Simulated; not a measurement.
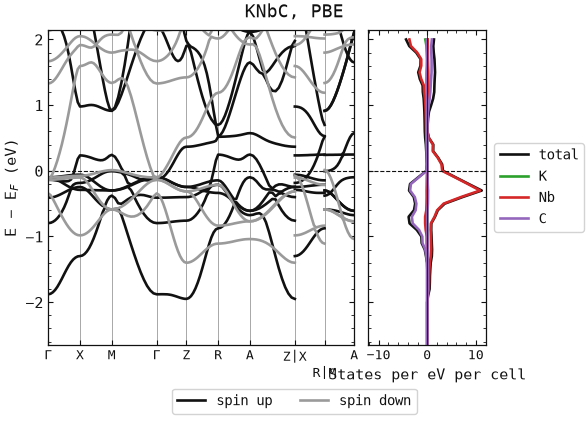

Describe the figure.

Band structure and density of states of KNbC, space group P4/mmm (No. 123), 3 atoms in the cell. DFT PBE, scalar-relativistic, plane waves, PAW, spin-polarised, 10×10×10 k mesh, 420 eV cutoff. Energies are counted from the Fermi level. The partial curves are projected on Löwdin-orthogonalised atomic shells. Spin-down states are drawn negative.

A metal: bands cross the Fermi level along this path. The density of states at the Fermi level isn't well fixed here: it changes fast, and within 0.3 eV it runs from 1.4 to 15 per eV and cell. The two spin channels differ: the cell has a net moment of 2.0 μB, with spin up in the majority. Local moments are larger (6.9 μB in all) and partly cancel.

The structure is an invented one, so it need not be a known or stable phase.

The run behind this (3 atoms in its input, 2 SCF iterations) took 70 s (wall time) on one thread of Arm Neoverse V2, with a peak memory of 0.7 GiB. The host was shared with other jobs. The program was a development build.
